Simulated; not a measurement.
## Run report: MoTe₂, geometry relaxation (part 1 of 2)

The run: geometry relaxation of MoTe₂ (slab, 3 atoms in the cell). Method and program: DFT PBE+D3(BJ), scalar-relativistic, plane waves, PAW, PAW set soft_1, no spin polarisation.

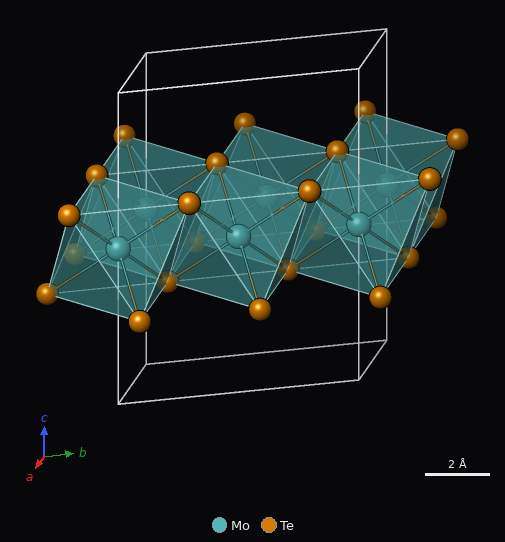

Figure 1. The starting structure (polyhedral view of the 1 × 2 repeat of the cell, with the vacuum cut short, seen slightly off an axis; polyhedra are completed across the faces of the cell). An atom can appear more than once, as a periodic image.

### Input
```yaml
crystal:
  lattice:
    - [3.97044384, 0.0, 0.0]
    - [-1.98522192, 3.4385052297, 0.0]
    - [0.0, 0.0, 32.0]
  atoms:
    - { symbol: Mo, position: [0.0, 0.0, 0.5] }
    - { symbol: Te, position: [0.3333333333, 0.6666666667, 0.5526183728] }
    - { symbol: Te, position: [0.6666666667, 0.3333333333, 0.4473816272] }
  periodic: [true, true, false]
basis:
  ecutwfc: 420
kpoints:
  mp_grid: { grid: [12, 12, 1] }
hamiltonian:
  xc: pbe
  pseudopotentials: { kind: paw, paw: { folder: soft_1 } }
  dispersion: d3bj
scf:
  occupations: { method: gaussian, width: 0.01 }
output:
  forces: true
  stress: true
  eigenvalues: true
relax:
  adjacent_minimum: "off"
  f_tol: 0.005
  max_steps: 80
  cell: { stress_2d_tol: 0.02 }
```

Launch command:
```bash
dft run input.yaml --threads 1 --pin off --max-ram 3072MiB --backend cpu --events-out ev --progress --plain --runs-dir out
```

### Log
```
Engine: dft, aarch64-unknown-linux-gnu
Pseudopotentials: kind: paw
Pseudopotential: Mo, paw, valence charge 14, recommended cutoff 420 eV (normal), [file]
Pseudopotential: Te, paw, valence charge 16, recommended cutoff 420 eV (normal), [file]
Functional definition: PBE
  parameter kappa = 0.804
  parameter beta = 0.06672455060314922
  exchange = pbe_x(kappa = kappa, mu = beta*pi^2/3)
  correlation = pbe_c(beta = beta)
Crystal: 3 atoms, lattice volume = 436.877 Å³
Basis set: ecut = 420 eV, 8615 PW (Γ), exchange–correlation on 54×54×432 points (8 copies of the dense FFT grid, shifted against one another)
Bands: 28, of which v1, the nominal top of the filled ones, is band 23 counted from 1 (22 counted from 0)
Symmetry: 12 space group operations
Space group: P-3m1 (ITA 164), of the structure as read, at distance tolerance 7.6e-5 Å
k-points: 19 of 144
Non-local potential: Mo, projectors of the file, l = 0: 3, l = 1: 2, l = 2: 2, l = 3: 1
Non-local potential: Te, projectors of the file, l = 0: 2, l = 1: 2, l = 2: 2, l = 3: 1
PAW form: soft (Blöchl's): semilocal exchange-correlation on the pseudo side does not see the compensation charge
PAW one-centre angular grid: Mo, 590 points (default); XC on 64 Gauss nodes
PAW one-centre angular grid: Te, 590 points (default); XC on 64 Gauss nodes
Initial density: superposition of atomic densities (neutral atoms: chi_scale 0, normalization atom)
Initial wavefunctions: pseudopotential atomic-orbital guess
Functional: x = pbe(κ = 0.804, μ = 0.2195149727645171), c = pbe(β = 0.06672455060314922)
SCF iter   1: F=—  HF=-18917.825890 eV  |F-HF|=—  |Δ(HF+E_count)|=         —  Δρ=2.66e-2  dr2=5.66e0  ethr=3.10e-3  ⟨swp⟩=15.4  Hψ=3777  notcnv=0
preconditioner: auto → LDOS  [metal: Δε(μ)=0.003 eV  Ē_g=6.850 eV  σ=0.010 eV  W_gap=0.16  n_scr=48 (ndim 8)  ℏωp=7.5 eV  f_vac=0.761  D(μ)=9.73/eV (n_scr^D=74)  β→1.0]
SCF iter   2: F=—  HF=-18917.090272 eV  |F-HF|=—  |Δ(HF+E_count)|=   7.36e-1  Δρ=1.75e-2  dr2=1.75e0  ethr=3.10e-3  ⟨swp⟩=3.6  Hψ=1351  notcnv=0  defer=17
SCF iter   3: F=—  HF=-18917.084838 eV  |F-HF|=—  |Δ(HF+E_count)|=   5.43e-3  Δρ=1.35e-2  dr2=1.11e0  ethr=3.10e-3  ⟨swp⟩=3.5  Hψ=1206  notcnv=0  defer=17
SCF iter   4: F=—  HF=-18916.882863 eV  |F-HF|=—  |Δ(HF+E_count)|=   2.02e-1  Δρ=2.76e-3  dr2=4.45e-2  ethr=2.40e-3  ⟨swp⟩=3.2  Hψ=943  notcnv=0  defer=19
SCF iter   5: F=—  HF=-18916.884990 eV  |F-HF|=—  |Δ(HF+E_count)|=   2.13e-3  Δρ=1.14e-3  dr2=8.36e-3  ethr=9.68e-5  ⟨swp⟩=3.9  Hψ=1176  notcnv=0  defer=19
SCF iter   6: F=—  HF=-18916.883949 eV  |F-HF|=—  |Δ(HF+E_count)|=   1.04e-3  Δρ=3.87e-4  dr2=4.50e-4  ethr=1.82e-5  ⟨swp⟩=3.5  Hψ=1004  notcnv=0  defer=19
SCF iter   7: F=—  HF=-18916.884049 eV  |F-HF|=—  |Δ(HF+E_count)|=   1.00e-4  Δρ=5.75e-5  dr2=2.03e-5  ethr=9.78e-7  ⟨swp⟩=3.1  Hψ=1102  notcnv=0  defer=19
SCF iter   8: F=—  HF=-18916.884159 eV  |F-HF|=—  |Δ(HF+E_count)|=   1.10e-4  Δρ=7.97e-6  dr2=1.61e-7  ethr=4.41e-8  ⟨swp⟩=3.2  Hψ=871  notcnv=0  defer=19
iter 9 did not close the SCF: its close was put off until two iterations running show no level that it waits for move by more than its bar (scf_convergence_deferred on its scf_iter line)
SCF iter   9: F=-18916.884160 eV  HF=-18916.884160 eV  |F-HF|=6.84e-8  |Δ(HF+E_count)|=   3.27e-7  Δρ=2.79e-6  dr2=4.03e-8  ethr=2.17e-10  ⟨swp⟩=19.7  Hψ=3403  notcnv=0
iter 10 did not close the SCF: its close was put off until two iterations running show no level that it waits for move by more than its bar (scf_convergence_deferred on its scf_iter line)
SCF iter  10: F=-18916.884160 eV  HF=-18916.884160 eV  |F-HF|=1.16e-8  |Δ(HF+E_count)|=   7.80e-8  Δρ=7.42e-7  dr2=3.35e-9  ethr=8.76e-11  ⟨swp⟩=4.6  Hψ=2005  notcnv=0
SCF iter  11: F=-18916.884160 eV  HF=-18916.884160 eV  |F-HF|=1.44e-9  |Δ(HF+E_count)|=   1.20e-8  Δρ=8.51e-8  dr2=2.73e-11  ethr=7.29e-12  ⟨swp⟩=3.4  Hψ=1880  notcnv=0
SCF 1 converged in 11 iterations: F = -18916.884160 eV  dr2 = 2.73e-11
  greatest PAW one-centre occupation: 0.999 electrons in one spin orbital (limit 2), on the Mo atom at site 0 (counted from 0), in its partial waves of l = 0
relax step   1: F+E_penalty+E_count = -18916.88415982 eV  Δ(F+E_penalty+E_count) = +0.000e0 eV  max|allowed force component| = 5.671e-1 eV/Å  Δτ_max = 0.0000 Å  P = -7.837 N/m  Ω = 436.877 Å³  fix = [c, alpha, beta]  reactions: c -0.000 N/m  (11 SCF iters, dr2 threshold 1.00e-7 eV, accepted)
Crystal: 3 atoms, lattice volume = 395.096 Å³
Basis set: ecut = 420 eV, 7763 PW (Γ), exchange–correlation on 54×54×432 points (8 copies of the dense FFT grid, shifted against one another)
Initial density: handed on by an earlier stage of this run
Initial wavefunctions: those handed on with the density
iter 1 solved again at ethr=3.87e-4 eV; its pass at ethr=3.10e-3 eV (dr2=1.78e-1 eV) is discarded
SCF iter   1: F=—  HF=-18917.193177 eV  |F-HF|=—  |Δ(HF+E_count)|=         —  Δρ=3.74e-3  dr2=1.76e-1  ethr=3.87e-4  ⟨swp⟩=1.9  Hψ=4412  notcnv=0
preconditioner: auto → Resta (q_TF=auto, 1.906 Å⁻¹)  ε∞=2.3  [insulator: Δε(μ)=0.089 eV  Ē_g=6.939 eV  σ=0.010 eV  W_gap=1.00  n_scr=18 (ndim 8)  ℏωp=7.9 eV  f_vac=0.768  D(μ)=0.00/eV (n_scr^D=0)  ε∞_Penn≈2.3  vacuum switching on, ρ_ref=3.5e-3 e/Å³]
SCF iter   2: F=—  HF=-18917.213908 eV  |F-HF|=—  |Δ(HF+E_count)|=   2.07e-2  Δρ=5.36e-3  dr2=3.35e-1  ethr=3.83e-4  ⟨swp⟩=4.0  Hψ=980  notcnv=0
SCF iter   3: F=—  HF=-18917.176114 eV  |F-HF|=—  |Δ(HF+E_count)|=   3.78e-2  Δρ=1.66e-3  dr2=2.06e-2  ethr=3.83e-4  ⟨swp⟩=2.9  Hψ=921  notcnv=0  defer=12
SCF iter   4: F=—  HF=-18917.173899 eV  |F-HF|=—  |Δ(HF+E_count)|=   2.21e-3  Δρ=2.17e-4  dr2=2.49e-4  ethr=4.47e-5  ⟨swp⟩=3.6  Hψ=1056  notcnv=0  defer=19
SCF iter   5: F=—  HF=-18917.174016 eV  |F-HF|=—  |Δ(HF+E_count)|=   1.17e-4  Δρ=8.22e-5  dr2=1.77e-5  ethr=5.41e-7  ⟨swp⟩=3.1  Hψ=1142  notcnv=0  defer=19
SCF iter   6: F=—  HF=-18917.174025 eV  |F-HF|=—  |Δ(HF+E_count)|=   9.53e-6  Δρ=2.98e-5  dr2=4.23e-6  ethr=3.85e-8  ⟨swp⟩=3.1  Hψ=1105  notcnv=0  defer=19
SCF iter   7: F=-18917.174024 eV  HF=-18917.174024 eV  |F-HF|=1.85e-8  |Δ(HF+E_count)|=   1.03e-6  Δρ=7.06e-6  dr2=1.74e-7  ethr=6.52e-10  ⟨swp⟩=15.5  Hψ=3568  notcnv=0
WARN: dispersion: an atom stands within reach of a switch of its C6 between two reference coordination numbers of its element: through that C6 alone, e_disp changes by 0.025 eV or more while the distances to its neighbours run over a stretch of 0.05 Å that contains this geometry (sites counted from 0 in the run's list of atoms or, in a supercell that it derives, in that cell's: here a list of 3) — site 0 (Mo): coordination number 6.593 (about 6.40 to 6.79 with every neighbour 0.05 Å farther or nearer), switch near 6.499 between the references 11.056 (weight 1.00) and 1.942 (weight 0.00), e_disp changing by some 0.15 eV. This is how the published method behaves, and the energy and the forces stay consistent. Where you compare this geometry's total energy with another's, compare their components.e_disp too, and, where the geometries are yours to choose, keep both on one side of the switch, which a site's coordination number tells: a relaxation that ends in reach of it can search the other side under relax.adjacent_minimum: search, except where no move that the cell, the constraints and the symmetry allow carries the atom there
SCF 2 converged in 7 iterations: F = -18917.174024 eV  dr2 = 1.74e-7
relax step   2: F+E_penalty+E_count = -18917.17402447 eV  Δ(F+E_penalty+E_count) = -2.899e-1 eV  max|allowed force component| = 9.647e-1 eV/Å  Δτ_max = 0.0557 Å  P = -2.506 N/m  Ω = 395.096 Å³  energy of the carried Pulay correction = +1.409e-3 eV  fix = [c, alpha, beta]  reactions: c -0.000 N/m  (7 SCF iters, dr2 threshold 3.00e-7 eV, accepted)
Crystal: 3 atoms, lattice volume = 356.590 Å³
Basis set: ecut = 420 eV, 6881 PW (Γ), exchange–correlation on 54×54×432 points (8 copies of the dense FFT grid, shifted against one another)
iter 1 solved again at ethr=1.63e-4 eV; its pass at ethr=3.10e-3 eV (dr2=7.51e-2 eV) is discarded
SCF iter   1: F=—  HF=-18917.574841 eV  |F-HF|=—  |Δ(HF+E_count)|=         —  Δρ=5.02e-3  dr2=7.54e-2  ethr=1.63e-4  ⟨swp⟩=3.1  Hψ=4753  notcnv=0
preconditioner: auto → LDOS  [insulator: Δε(μ)=0.107 eV  Ē_g=7.054 eV  σ=0.010 eV  W_gap=0.67  n_scr=18 (ndim 8)  ℏωp=8.3 eV  f_vac=0.754  D(μ)=4.29/eV (n_scr^D=14)  ε∞_Penn≈2.4  β→1.0]
SCF iter   2: F=—  HF=-18917.568981 eV  |F-HF|=—  |Δ(HF+E_count)|=   5.86e-3  Δρ=2.74e-3  dr2=2.22e-2  ethr=1.63e-4  ⟨swp⟩=3.8  Hψ=1362  notcnv=0
SCF iter   3: F=—  HF=-18917.563124 eV  |F-HF|=—  |Δ(HF+E_count)|=   5.86e-3  Δρ=8.31e-4  dr2=3.73e-3  ethr=4.82e-5  ⟨swp⟩=3.7  Hψ=1331  notcnv=0
SCF iter   4: F=—  HF=-18917.562540 eV  |F-HF|=—  |Δ(HF+E_count)|=   5.84e-4  Δρ=2.63e-4  dr2=4.63e-4  ethr=8.10e-6  ⟨swp⟩=3.8  Hψ=1215  notcnv=0  defer=1
SCF iter   5: F=—  HF=-18917.562540 eV  |F-HF|=—  |Δ(HF+E_count)|=   8.24e-7  Δρ=1.23e-4  dr2=6.53e-5  ethr=1.01e-6  ⟨swp⟩=2.5  Hψ=816  notcnv=0  defer=1
SCF iter   6: F=—  HF=-18917.562638 eV  |F-HF|=—  |Δ(HF+E_count)|=   9.82e-5  Δρ=3.11e-5  dr2=1.00e-5  ethr=1.42e-7  ⟨swp⟩=3.6  Hψ=1166  notcnv=0  defer=1
SCF iter   7: F=—  HF=-18917.562638 eV  |F-HF|=—  |Δ(HF+E_count)|=   1.33e-7  Δρ=8.33e-6  dr2=5.49e-7  ethr=2.18e-8  ⟨swp⟩=2.3  Hψ=767  notcnv=0  defer=1
SCF iter   8: F=-18917.562638 eV  HF=-18917.562638 eV  |F-HF|=6.73e-9  |Δ(HF+E_count)|=   2.73e-7  Δρ=2.61e-6  dr2=9.85e-8  ethr=6.52e-10  ⟨swp⟩=11.4  Hψ=3045  notcnv=0
SCF 3 converged in 8 iterations: F = -18917.562638 eV  dr2 = 9.85e-8
relax step   3: F+E_penalty+E_count = -18917.56263797 eV  Δ(F+E_penalty+E_count) = -3.886e-1 eV  max|allowed force component| = 8.194e-2 eV/Å  Δτ_max = 0.1898 Å  P = -3.132 N/m  Ω = 356.590 Å³  energy of the carried Pulay correction = +2.946e-3 eV  fix = [c, alpha, beta]  reactions: c -0.000 N/m  (8 SCF iters, dr2 threshold 3.00e-7 eV, accepted)
Crystal: 3 atoms, lattice volume = 319.087 Å³
Basis set: ecut = 420 eV, 6287 PW (Γ), exchange–correlation on 54×54×432 points (8 copies of the dense FFT grid, shifted against one another)
iter 1 solved again at ethr=1.84e-4 eV; its pass at ethr=3.10e-3 eV (dr2=8.46e-2 eV) is discarded
SCF iter   1: F=—  HF=-18917.650237 eV  |F-HF|=—  |Δ(HF+E_count)|=         —  Δρ=3.09e-3  dr2=8.93e-2  ethr=1.84e-4  ⟨swp⟩=3.3  Hψ=4819  notcnv=0
preconditioner: auto → LDOS  [insulator: Δε(μ)=0.211 eV  Ē_g=7.363 eV  σ=0.010 eV  W_gap=0.63  n_scr=20 (ndim 8)  ℏωp=8.8 eV  f_vac=0.748  D(μ)=5.31/eV (n_scr^D=16)  ε∞_Penn≈2.4  β→1.0]
SCF iter   2: F=—  HF=-18917.639523 eV  |F-HF|=—  |Δ(HF+E_count)|=   1.07e-2  Δρ=1.93e-3  dr2=1.68e-2  ethr=1.84e-4  ⟨swp⟩=4.7  Hψ=1307  notcnv=0
SCF iter   3: F=—  HF=-18917.637920 eV  |F-HF|=—  |Δ(HF+E_count)|=   1.60e-3  Δρ=8.41e-4  dr2=6.04e-3  ethr=3.65e-5  ⟨swp⟩=3.7  Hψ=1331  notcnv=0
SCF iter   4: F=—  HF=-18917.636764 eV  |F-HF|=—  |Δ(HF+E_count)|=   1.16e-3  Δρ=2.96e-4  dr2=6.26e-4  ethr=1.31e-5  ⟨swp⟩=4.8  Hψ=1455  notcnv=0
SCF iter   5: F=—  HF=-18917.636733 eV  |F-HF|=—  |Δ(HF+E_count)|=   3.13e-5  Δρ=1.11e-4  dr2=9.88e-5  ethr=1.36e-6  ⟨swp⟩=2.6  Hψ=788  notcnv=0
SCF iter   6: F=—  HF=-18917.636841 eV  |F-HF|=—  |Δ(HF+E_count)|=   1.08e-4  Δρ=3.08e-5  dr2=3.08e-6  ethr=2.15e-7  ⟨swp⟩=3.0  Hψ=789  notcnv=0
SCF iter   7: F=—  HF=-18917.636845 eV  |F-HF|=—  |Δ(HF+E_count)|=   3.79e-6  Δρ=7.61e-6  dr2=3.95e-7  ethr=6.69e-9  ⟨swp⟩=3.5  Hψ=1230  notcnv=0
SCF iter   8: F=-18917.636845 eV  HF=-18917.636845 eV  |F-HF|=1.62e-8  |Δ(HF+E_count)|=   1.26e-7  Δρ=2.12e-6  dr2=1.70e-8  ethr=6.52e-10  ⟨swp⟩=11.7  Hψ=2836  notcnv=0
SCF 4 converged in 8 iterations: F = -18917.636845 eV  dr2 = 1.70e-8
relax step   4: F+E_penalty+E_count = -18917.63684466 eV  Δ(F+E_penalty+E_count) = -7.421e-2 eV  max|allowed force component| = 1.468e-2 eV/Å  Δτ_max = 0.0837 Å  P = +1.528 N/m  Ω = 319.087 Å³  energy of the carried Pulay correction = +4.736e-3 eV  fix = [c, alpha, beta]  reactions: c +0.000 N/m  (8 SCF iters, dr2 threshold 3.00e-7 eV, accepted)
Crystal: 3 atoms, lattice volume = 328.345 Å³
Basis set: ecut = 420 eV, 6347 PW (Γ), exchange–correlation on 54×54×432 points (8 copies of the dense FFT grid, shifted against one another)
iter 1 solved again at ethr=1.28e-5 eV; its pass at ethr=3.10e-3 eV (dr2=5.88e-3 eV) is discarded
SCF iter   1: F=—  HF=-18917.652552 eV  |F-HF|=—  |Δ(HF+E_count)|=         —  Δρ=8.44e-4  dr2=6.74e-3  ethr=1.28e-5  ⟨swp⟩=5.0  Hψ=4468  notcnv=0
preconditioner: auto → LDOS  [insulator: Δε(μ)=0.135 eV  Ē_g=7.251 eV  σ=0.010 eV  W_gap=0.67  n_scr=20 (ndim 8)  ℏωp=8.7 eV  f_vac=0.752  D(μ)=4.29/eV (n_scr^D=14)  ε∞_Penn≈2.4  β→1.0]
SCF iter   2: F=—  HF=-18917.651638 eV  |F-HF|=—  |Δ(HF+E_count)|=   9.14e-4  Δρ=5.42e-4  dr2=1.10e-3  ethr=1.28e-5  ⟨swp⟩=5.0  Hψ=1412  notcnv=0
SCF iter   3: F=—  HF=-18917.651475 eV  |F-HF|=—  |Δ(HF+E_count)|=   1.63e-4  Δρ=1.19e-4  dr2=1.08e-4  ethr=2.39e-6  ⟨swp⟩=3.3  Hψ=1285  notcnv=0
SCF iter   4: F=—  HF=-18917.651564 eV  |F-HF|=—  |Δ(HF+E_count)|=   8.92e-5  Δρ=3.68e-5  dr2=5.23e-6  ethr=2.34e-7  ⟨swp⟩=3.4  Hψ=1255  notcnv=0
SCF iter   5: F=—  HF=-18917.651565 eV  |F-HF|=—  |Δ(HF+E_count)|=   1.41e-6  Δρ=8.09e-6  dr2=3.29e-7  ethr=1.14e-8  ⟨swp⟩=3.7  Hψ=1251  notcnv=0
SCF iter   6: F=-18917.651566 eV  HF=-18917.651566 eV  |F-HF|=8.64e-8  |Δ(HF+E_count)|=   3.38e-7  Δρ=1.52e-6  dr2=7.14e-9  ethr=6.52e-10  ⟨swp⟩=11.6  Hψ=2943  notcnv=0
SCF 5 converged in 6 iterations: F = -18917.651566 eV  dr2 = 7.14e-9
relax step   5: F+E_penalty+E_count = -18917.65156563 eV  Δ(F+E_penalty+E_count) = -1.472e-2 eV  max|allowed force component| = 1.294e-2 eV/Å  Δτ_max = 0.0221 Å  P = +0.060 N/m  Ω = 328.345 Å³  energy of the carried Pulay correction = +4.263e-3 eV  fix = [c, alpha, beta]  reactions: c +0.000 N/m  (6 SCF iters, dr2 threshold 3.00e-7 eV, accepted)
Crystal: 3 atoms, lattice volume = 328.938 Å³
Basis set: ecut = 420 eV, 6371 PW (Γ), exchange–correlation on 54×54×432 points (8 copies of the dense FFT grid, shifted against one another)
iter 1 solved again at ethr=4.63e-8 eV; its pass at ethr=3.10e-3 eV (dr2=2.13e-5 eV) is discarded
SCF iter   1: F=—  HF=-18917.651496 eV  |F-HF|=—  |Δ(HF+E_count)|=         —  Δρ=7.82e-5  dr2=2.37e-5  ethr=4.63e-8  ⟨swp⟩=5.1  Hψ=4213  notcnv=0
preconditioner: auto → LDOS  [insulator: Δε(μ)=0.125 eV  Ē_g=7.255 eV  σ=0.010 eV  W_gap=0.67  n_scr=20 (ndim 8)  ℏωp=8.7 eV  f_vac=0.751  D(μ)=4.29/eV (n_scr^D=14)  ε∞_Penn≈2.4  β→1.0]
SCF iter   2: F=—  HF=-18917.651513 eV  |F-HF|=—  |Δ(HF+E_count)|=   1.68e-5  Δρ=4.28e-5  dr2=9.60e-6  ethr=4.63e-8  ⟨swp⟩=3.0  Hψ=1115  notcnv=0
SCF iter   3: F=—  HF=-18917.651598 eV  |F-HF|=—  |Δ(HF+E_count)|=   8.53e-5  Δρ=1.41e-5  dr2=8.91e-7  ethr=2.09e-8  ⟨swp⟩=3.0  Hψ=1185  notcnv=0
SCF iter   4: F=—  HF=-18917.651598 eV  |F-HF|=—  |Δ(HF+E_count)|=   2.01e-8  Δρ=5.16e-6  dr2=1.40e-7  ethr=1.94e-9  ⟨swp⟩=3.7  Hψ=1240  notcnv=0
SCF iter   5: F=—  HF=-18917.651598 eV  |F-HF|=—  |Δ(HF+E_count)|=   2.09e-7  Δρ=2.30e-6  dr2=3.57e-8  ethr=3.05e-10  ⟨swp⟩=3.5  Hψ=1108  notcnv=0
SCF iter   6: F=-18917.651598 eV  HF=-18917.651598 eV  |F-HF|=5.21e-9  |Δ(HF+E_count)|=   3.16e-8  Δρ=3.90e-7  dr2=1.35e-9  ethr=2.28e-11  ⟨swp⟩=10.3  Hψ=2864  notcnv=0
SCF 6 converged in 6 iterations: F = -18917.651598 eV  dr2 = 1.35e-9
relax step   6: F+E_penalty+E_count = -18917.65159832 eV  Δ(F+E_penalty+E_count) = -3.269e-5 eV  max|allowed force component| = 5.339e-3 eV/Å  Δτ_max = 0.0028 Å  P = +0.011 N/m  Ω = 328.938 Å³  energy of the carried Pulay correction = +4.233e-3 eV  fix = [c, alpha, beta]  reactions: c +0.000 N/m  (6 SCF iters, dr2 threshold 1.05e-8 eV, accepted)
Crystal: 3 atoms, lattice volume = 328.932 Å³
iter 1 solved again at ethr=3.74e-9 eV; its pass at ethr=3.10e-3 eV (dr2=1.72e-6 eV) is discarded
SCF iter   1: F=—  HF=-18917.651579 eV  |F-HF|=—  |Δ(HF+E_count)|=         —  Δρ=1.61e-5  dr2=1.61e-6  ethr=3.74e-9  ⟨swp⟩=3.4  Hψ=3370  notcnv=0
preconditioner: auto → LDOS  [insulator: Δε(μ)=0.126 eV  Ē_g=7.255 eV  σ=0.010 eV  W_gap=0.67  n_scr=20 (ndim 8)  ℏωp=8.7 eV  f_vac=0.751  D(μ)=4.29/eV (n_scr^D=14)  ε∞_Penn≈2.4  β→1.0]
SCF iter   2: F=—  HF=-18917.651601 eV  |F-HF|=—  |Δ(HF+E_count)|=   2.13e-5  Δρ=5.91e-6  dr2=1.76e-7  ethr=3.51e-9  ⟨swp⟩=2.6  Hψ=781  notcnv=0
SCF iter   3: F=—  HF=-18917.651601 eV  |F-HF|=—  |Δ(HF+E_count)|=   2.62e-7  Δρ=4.18e-6  dr2=7.59e-8  ethr=3.82e-10  ⟨swp⟩=3.2  Hψ=1218  notcnv=0
SCF iter   4: F=—  HF=-18917.651601 eV  |F-HF|=—  |Δ(HF+E_count)|=   8.94e-9  Δρ=1.16e-6  dr2=9.40e-9  ethr=1.65e-10  ⟨swp⟩=3.3  Hψ=1145  notcnv=0
SCF iter   5: F=-18917.651601 eV  HF=-18917.651601 eV  |F-HF|=2.29e-9  |Δ(HF+E_count)|=   3.00e-8  Δρ=2.31e-7  dr2=9.76e-11  ethr=3.87e-12  ⟨swp⟩=10.7  Hψ=2864  notcnv=0
SCF 7 converged in 5 iterations: F = -18917.651601 eV  dr2 = 9.76e-11
relax step   7: F+E_penalty+E_count = -18917.65160095 eV  Δ(F+E_penalty+E_count) = -2.625e-6 eV  max|allowed force component| = 2.493e-4 eV/Å  Δτ_max = 0.0005 Å  P = -0.001 N/m  Ω = 328.932 Å³  energy of the carried Pulay correction = +4.233e-3 eV  fix = [c, alpha, beta]  reactions: c -0.000 N/m  (5 SCF iters, dr2 threshold 1.78e-9 eV, accepted)
Basis set: ecut = 420 eV, 6371 PW (Γ), exchange–correlation on 48×48×432 points (8 copies of the dense FFT grid, shifted against one another)
Initial wavefunctions: pseudopotential atomic-orbital guess (no wavefunctions were taken with the density)
iter 1 solved again at ethr=1.08e-7 eV; its pass at ethr=3.10e-3 eV (dr2=4.98e-5 eV) is discarded
```
